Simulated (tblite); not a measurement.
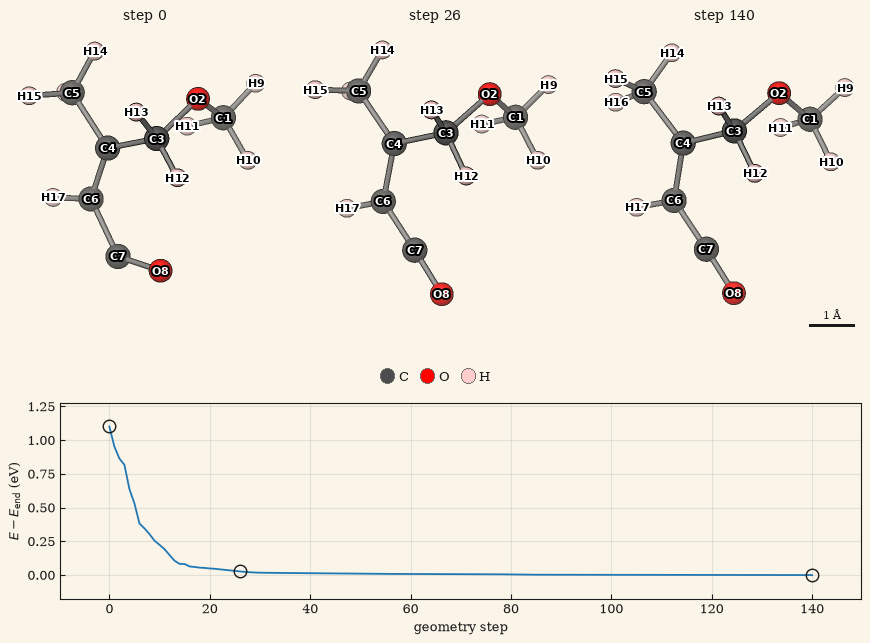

Frames of a relaxation of C6H9O2 (multiplicity 2), marked on the history of the run. A ball-and-stick model, seen face on.

Method: tblite 0.8.0, GFN2-xTB geometry optimisation, gas phase. 

Describe the path.

Answer. Over 140 geometry steps the energy falls by 1.101 eV. The largest move after the best rigid fit is that of H16, 0.76 Å. Largest moves by element: H 0.76 Å, O 0.74 Å, C 0.25 Å. Among the contacts that change: C6–C7 1.435 → 1.325 Å, C4–C6 1.315 → 1.399 Å, C7–O8 1.228 → 1.170 Å, C3–C4 1.458 → 1.498 Å. Bond angles that change, for instance: C6–C7–O8 130.3° → 177.9°, C4–C3–H12 117.4° → 110.1°, C3–C4–C6 127.3° → 120.9°. Among other motions, groups turn about C4–C5 by about 30°. The run took 0.8 s on 1 thread of Arm Neoverse V1 (shared host). From step 0 to 26: O8 moves most (0.66 Å), energy −1.074 eV. From step 26 to 140: H16 moves most (0.66 Å), energy −0.027 eV.
